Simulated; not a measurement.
CH₄BClSi (SMILES B[Si](=C)Cl)

Input

```
crystal:
  periodic: [false, false, false]
  atoms:
    - { symbol: B, position_ang: [-0.80175, 1.51739, -0.15044] }
    - { symbol: Si, position_ang: [-0.30974, -0.33154, -0.08516] }
    - { symbol: C, position_ang: [1.25147, -1.08181, 0.27047] }
    - { symbol: Cl, position_ang: [-1.79973, -1.68234, -0.49013] }
    - { symbol: H, position_ang: [0.00553, 2.332, 0.07712] }
    - { symbol: H, position_ang: [-1.88442, 1.88486, -0.4067] }
    - { symbol: H, position_ang: [1.41732, -2.14641, 0.28041] }
    - { symbol: H, position_ang: [2.12132, -0.49215, 0.50443] }
basis:
  gaussian: { orbitals: def2-SVP }
hamiltonian:
  xc: hf
relax:
  f_tol: 0.015
  max_steps: 40
output:
  orbitals: {}
```

Launched as:

```sh
dft run input.yaml --threads 1 --pin off --max-ram 2048MiB --backend cpu --events-out ev --progress --plain --runs-dir out
```

The fields are those of the relaxed geometry.

Level of theory: RHF/def2-SVP.

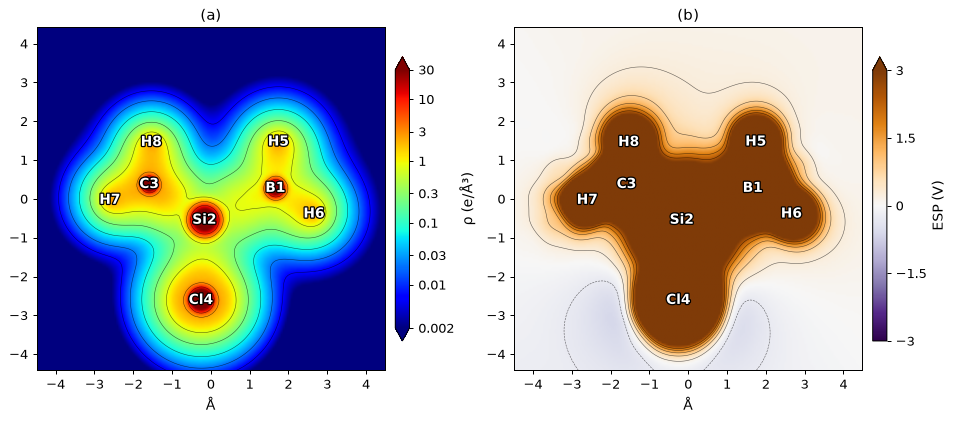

Figure 1. (a) electron density; (b) electrostatic potential on the molecular plane.

Read the bonding off the picture.

Answer.
- The plane passes through B, Si, C, Cl and H nuclei.
- C–Si (1.70 Å): the density is about 1.2 e/Å³ at the midpoint.
- Si–B (2.00 Å): the density is about 0.85 e/Å³ at the midpoint.
- Si–Cl (2.07 Å): ρ is about 0.85 e/Å³ halfway.
- C–H (1.08 Å): ρ at the midpoint is about 2 e/Å³.
- B–H (1.19 Å): the density is about 1.3 e/Å³ at the midpoint.
- In this plane, outside the dense part of the molecule, the potential is most negative (−0.6 V) near Cl4.

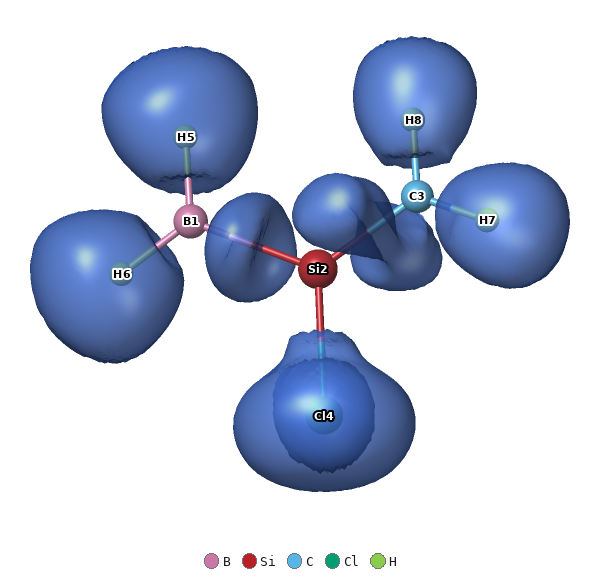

Figure 2. Isosurface of the ELF at 0.8 (blue), seen at a tilt. Core shells and regions of very low density are left out.

Identify the bonds, lone pairs and shells in this picture.

Answer. The surface consists of one region between bonded B–Si atoms (shared pairs), one region between bonded C–Si atoms (shared pairs), four regions around hydrogen nuclei and one region on Cl in which the atom's valence shell and bonds are merged.


C–Si (1.70 Å): the ELF peaks at about 0.95 between the atoms, as expected for localised, covalent bonding. Si–B (2.00 Å): the ELF peaks at about 1 between the atoms; a shared electron pair.

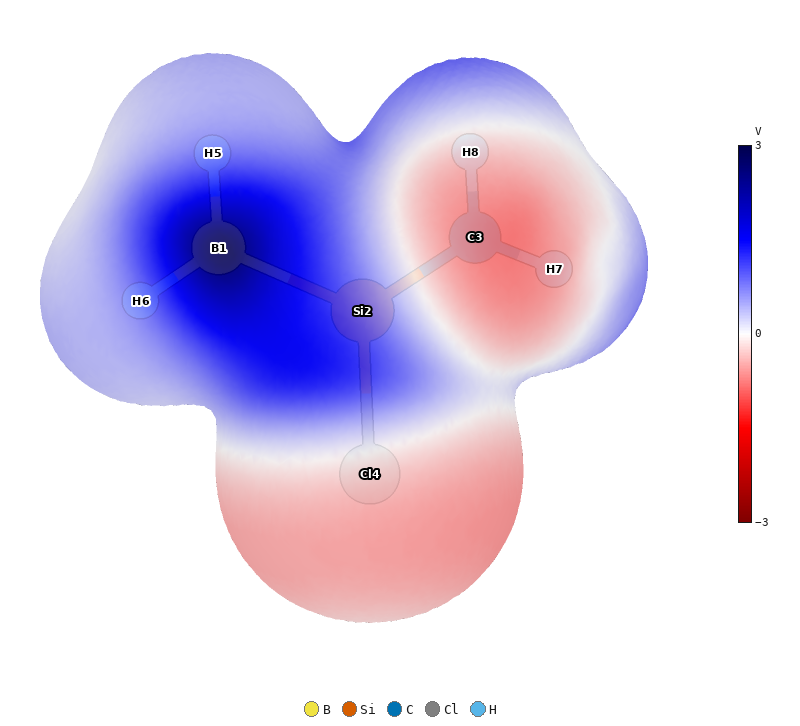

Figure 3. The electrostatic potential painted on the density surface at 0.002 e/bohr³, seen across its widest extent; the colour scale runs from red (negative) to blue (positive).

Describe the electrostatic potential map.

Answer. The most negative region (about −0.8 V) lies over the π face of C3, the most positive (about +2.5 V) over B1.

Cost: the run behind this (8 atoms in its input) took 13 s of wall time on one thread of Arm Neoverse V1. The host was shared with other jobs. The program was a development build.
